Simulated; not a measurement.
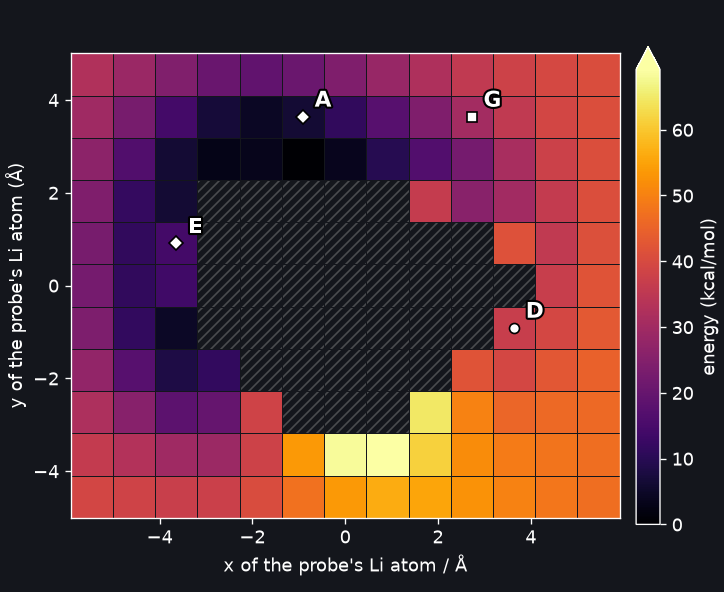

C₂H₅GeLi (SMILES [Li][GeH2][CH]=C) with the probe Li+. The probe is moved over the molecule's main plane. Coordinates scanned: (1) x of the probe's Li atom; (2) y of the probe's Li atom. Nothing is relaxed (molecule and probe rigid). The scan uses a 13 × 11 grid. At 35 points there is no value (left out of the scan, as a rule where atoms come close). Points are written as (first, second). Energies: kcal/mol, counted from the lowest grid point. Energies and slopes of some neighbouring points disagree (a jump in structure or state, or too coarse a mesh). These are results of RKS B3LYP-D4/def2-SVP, not measurements.

The picture shows one coloured cell a grid point, one colour for all values above the top of the scale, hatched blanks where no value was computed, lettered points.

> Is G the lowest point of the computed grid?

No. G lies 30.3 kcal/mol above the lowest grid point, which is at (−0.91 Å, 2.73 Å) [nearest 1 H at 2.10 Å].

> Rank the lettered points by energy, lowest first.

A (6.3 kcal/mol), E (14.1 kcal/mol), G (30.3 kcal/mol), D (36.8 kcal/mol).

Timing: the run behind this (10 atoms in its input) took 24 min on one thread of Arm Neoverse N1. Launch command: `dft run input.yaml --threads 1 --pin off --max-ram 2560MiB --backend cpu --events-out ev --progress --plain --runs-dir out`. The host was shared with other jobs. The program was a development build.
